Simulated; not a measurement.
**Geometry relaxation, with input and output: CH₃Cl₃OZr**

The run: geometry relaxation of CH₃Cl₃OZr (Zr(OMe)Cl3). Method and program: wB97X/STO-3G, RKS, sfX2C.

The run did not end well. The atoms were displaced at random from an optimised geometry.

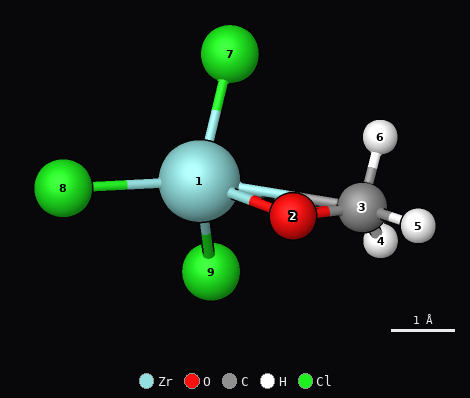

**Figure 1.** The starting structure (ball-and-stick view, seen at a tilt; atoms are numbered from 1 in the order of the input). Sticks mark near contacts. Bond lengths as drawn: Cl–Zr 2.19 to 2.41 Å, C–H 1.19 to 1.24 Å, C–O 1.26 Å, C–Zr 2.69 Å and O–Zr 1.96 Å.

## The input
```yaml
crystal:
  periodic: [false, false, false]
  atoms:
    - symbol: Zr
      position_ang: [-0.351881, 0.676567, -1.054973]
    - symbol: O
      position_ang: [-0.345254, 0.561730, 0.905214]
    - symbol: C
      position_ang: [0.295714, -0.450198, 1.305248]
    - symbol: H
      position_ang: [0.027059, -1.572421, 1.020096]
    - symbol: H
      position_ang: [0.326780, -0.405469, 2.545064]
    - symbol: H
      position_ang: [1.457532, -0.453419, 1.033217]
    - symbol: Cl
      position_ang: [1.747896, 0.559845, -1.668340]
    - symbol: Cl
      position_ang: [-1.418393, 2.346491, -2.185354]
    - symbol: Cl
      position_ang: [-1.411015, -1.378965, -1.730166]
basis:
  gaussian:
    orbitals: STO-3G
    fitting: {mean_field: def2-universal-jfit.json}
hamiltonian:
  xc: {name: wB97X}
  pseudopotentials: {relativity: scalar}
relax:
  max_steps: 3
  f_tol: 0.0001
```

Launched with:
```bash
dft run in.yaml --threads 1 --pin off --max-ram 3480MiB --events-out events.jsonl --progress --plain --runs-dir runs
```

## The program's output
```
The last accepted step is kept in runs//last_step.txt (removed where the run ends without a failure and the disk answers)
Functional definition: wB97X
  name "wB97X"
  parameter omega = 0.3/bohr
  parameter cx = 0.157706
  parameter cx1 = 0.726479
  parameter cx2 = 1.04760
  parameter cx3 = -5.70635
  parameter cx4 = 13.2794
  parameter css1 = -4.33879
  parameter css2 = 18.2308
  parameter css3 = -31.7430
  parameter css4 = 17.2901
  parameter cos1 = 2.37031
  parameter cos2 = -11.3995
  parameter cos3 = 6.58405
  parameter cos4 = -3.78132
  exchange = spin_sum(e_x_unif_sr(omega)*poly(b97_u_x, 1 - cx, cx1, cx2, cx3, cx4)) + cx*exact_x_sr(omega)
      + exact_x_lr(omega)
  correlation = spin_sum(e_c_pw_same_spin*poly(b97_u_same, 1, css1, css2, css3, css4))
      + integral(e_c_pw_opposite_spin*poly(b97_u_opposite, 1, cos1, cos2, cos3, cos4))
373 factors; integrals over basis functions are off by at most 5.1e2 eV
373 factors; integrals over basis functions are off by at most 3.6e-7 eV
mean field evaluation 1: about -140112.7336 eV, gradient 3.6e1 eV
mean field evaluation 2: about -140113.9415 eV, gradient 3.9e1 eV
mean field evaluation 4: about -140118.2969 eV, gradient 1.4e0 eV
mean field evaluation 8: about -140118.3150 eV, gradient 1.7e-2 eV
mean field -140118.31495963 eV, -5149.2530991612 hartree, gradient 3.2e-5 eV, S^2 0.000000; 0 other end points of the search recorded, 0 dependent functions left out
the calculation of the forces begins
reference -140118.31493935 eV, -5149.2530984162 hartree; 54, 54 occupied and 13, 13 virtual orbitals, 373 factors
relax step   1: F+E_penalty+E_count = -140118.31495963 eV  Δ(F+E_penalty+E_count) = +0.000e0 eV  max|allowed force component| = 1.070e1 eV/Å  Δτ_max = 0.0000 Å  (25 SCF iters, accepted)
these checks for a lower state are left out or cut short: starts, cluster_reference, orbital_swaps, neighbouring_geometries, increment
373 factors; integrals over basis functions are off by at most 5.1e2 eV
373 factors; integrals over basis functions are off by at most 3.3e-7 eV
mean field evaluation 16: about -140119.8713 eV, gradient 1.2e0 eV
mean field -140119.89072450 eV, -5149.3110074522 hartree, gradient 1.3e-5 eV, S^2 0.000000; 0 other end points of the search recorded, 0 dependent functions left out
the calculation of the forces begins
reference -140119.89070429 eV, -5149.3110067096 hartree; 54, 54 occupied and 13, 13 virtual orbitals, 373 factors
relax step   2: F+E_penalty+E_count = -140119.89072450 eV  Δ(F+E_penalty+E_count) = -1.576e0 eV  max|allowed force component| = 5.834e0 eV/Å  Δτ_max = 0.1898 Å  (34 SCF iters, accepted)
these checks for a lower state are left out or cut short: starts, cluster_reference, orbital_swaps, neighbouring_geometries, increment
373 factors; integrals over basis functions are off by at most 5.1e2 eV
373 factors; integrals over basis functions are off by at most 3.6e-7 eV
mean field -140120.60322384 eV, -5149.3371913200 hartree, gradient 1.7e-5 eV, S^2 0.000000; 0 other end points of the search recorded, 0 dependent functions left out
the calculation of the forces begins
reference -140120.60320343 eV, -5149.3371905699 hartree; 54, 54 occupied and 13, 13 virtual orbitals, 373 factors
relax step   3: F+E_penalty+E_count = -140120.60322384 eV  Δ(F+E_penalty+E_count) = -7.125e-1 eV  max|allowed force component| = 1.041e0 eV/Å  Δτ_max = 0.1434 Å  (35 SCF iters, accepted)
```

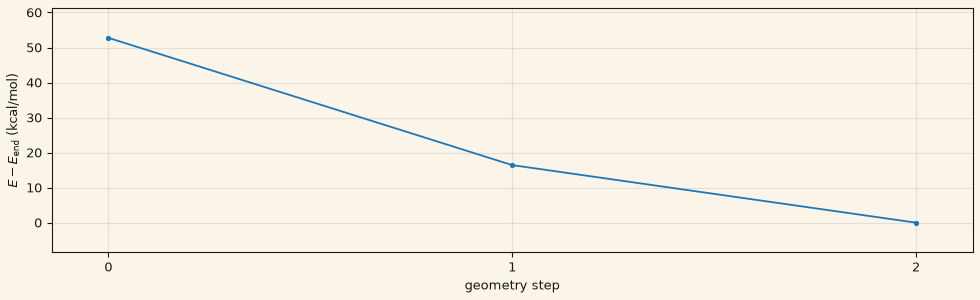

**Figure 2.** Progress of the relaxation, step by step (the first geometry is step 0 here and step 1 in the log).

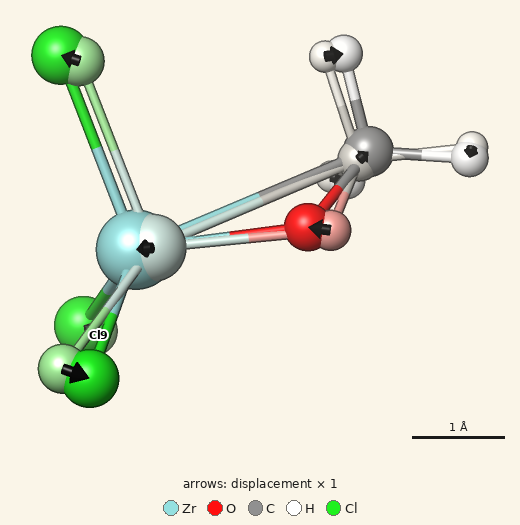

**Figure 3.** Start (faint) and end (solid) with the displacements as black arrows, at true length (ball-and-stick view, seen at a tilt). The two geometries are laid on each other by the best rigid fit. The relaxation stopped without meeting its thresholds, so the last structure isn't shown to be converged. The largest move after the best rigid fit is that of Cl8, 0.32 Å. By element the largest moves are Cl 0.32 Å, O 0.25 Å, H 0.21 Å, Zr 0.20 Å, C 0.14 Å. Among the contacts that change: Zr1–C3 2.694 → 2.951 Å, O2–C3 1.263 → 1.445 Å, Zr1–Cl9 2.409 → 2.245 Å, C3–H5 1.241 → 1.112 Å. Among the angles that change: C3–Zr1–Cl8 148.5° → 133.2°, O2–Zr1–Cl8 122.6° → 109.1°, O2–C3–H4 124.5° → 112.3°. The energy falls by 52.8 kcal/mol in 2 geometry steps. Largest force component: 11 eV/Å at the start, 1 eV/Å at the end. (Atoms are counted from 1 in the order of the input.)

```
this run last wrote the structure of step 3 to runs//last_step.txt
Error: geometry relaxation did not converge after 3 steps: max|allowed force component| = 1.04e0 eV/Å (threshold 1.0e-4). Raise `relax.max_steps` over both its present limit and 3, loosen `relax.f_tol`, or start from a geometry closer to equilibrium. Where this run's directory can be resumed (`checkpoint.write`), a resume goes on for up to `relax.max_steps` more
```

## Trajectory as extended XYZ (Å, eV, eV/Å), 3 frames, from step=1 to step=3
```
9
Properties=species:S:1:pos:R:3:forces:R:3 step=1 energy=-140118.31496
Zr   -0.3519    0.6766   -1.0550   -3.7919  -2.2302   0.4746
O    -0.3453    0.5617    0.9052   -6.0798   8.6265  -6.5907
C     0.2957   -0.4502    1.3052    9.0770 -10.6963   7.8574
H     0.0271   -1.5724    1.0201   -0.4960   2.4761   0.4091
H     0.3268   -0.4055    2.5451   -0.0924  -0.7289  -3.3451
H     1.4575   -0.4534    1.0332   -2.1670   0.2747   0.5345
Cl    1.7479    0.5598   -1.6683    2.2246  -0.0313  -0.5965
Cl   -1.4184    2.3465   -2.1854    0.1097   0.0344   0.4591
Cl   -1.4110   -1.3790   -1.7302    1.2158   2.2750   0.7976
9
Properties=species:S:1:pos:R:3:forces:R:3 step=2 energy=-140119.89073
Zr   -0.4215    0.5639   -1.1910    3.6361   5.8342   1.6485
O    -0.3630    0.5486    0.7198   -0.5470   0.6182  -1.6540
C     0.3641   -0.4738    1.3716    1.3751  -2.6407   2.5984
H     0.0101   -1.5314    1.1930   -0.0210   0.8730  -0.6549
H     0.2615   -0.4273    2.4939    0.0377   0.6939  -0.6501
H     1.4724   -0.4707    1.1639   -0.7929   0.3010  -0.1040
Cl    1.8152    0.5286   -1.8064   -0.9923  -0.0531   0.2397
Cl   -1.4910    2.4024   -2.0341    0.0000  -0.1978   0.2484
Cl   -1.3193   -1.2560   -1.7406   -2.6957  -5.4287  -1.6719
9
Properties=species:S:1:pos:R:3:forces:R:3 step=3 energy=-140120.60322
Zr   -0.3656    0.5822   -1.2329    0.3035   0.9914   0.5382
O    -0.2893    0.5496    0.6608    0.0543  -0.1624  -1.0115
C     0.3737   -0.4896    1.4151    0.1287  -0.6257   1.0412
H    -0.0203   -1.5006    1.1751   -0.0484   0.2200  -0.1459
H     0.2189   -0.3460    2.5071   -0.0710   0.2115  -0.2017
H     1.4665   -0.5029    1.2398   -0.0090   0.1712  -0.1517
Cl    1.8251    0.5181   -1.8676   -0.1531   0.0472  -0.0111
Cl   -1.5436    2.4261   -1.9028    0.1488  -0.1693   0.1543
Cl   -1.3370   -1.3529   -1.8246   -0.3537  -0.6839  -0.2119
```

## What the run reported

```tsv
quantity	value
outcome	not converged
hardware	1 thread of Intel Xeon @ 2.70GHz, 189 GiB of memory available, shared host
wall time	35 s
peak memory	0.35 GiB
```

Some settings of this run were drawn to be unusual or wrong (walk_max_steps set to 3 (from default)). The run did not converge: “geometry relaxation did not converge after 3 steps: max|allowed force component| = 1.04e0 eV/Å (threshold 1.0e-4). Raise `relax.max_steps` over both its present limit and 3, loosen `relax.f_tol`, or start from a geometry closer to equilibrium …” Its last values are not results. Notes on the run: basis not made for relativity.
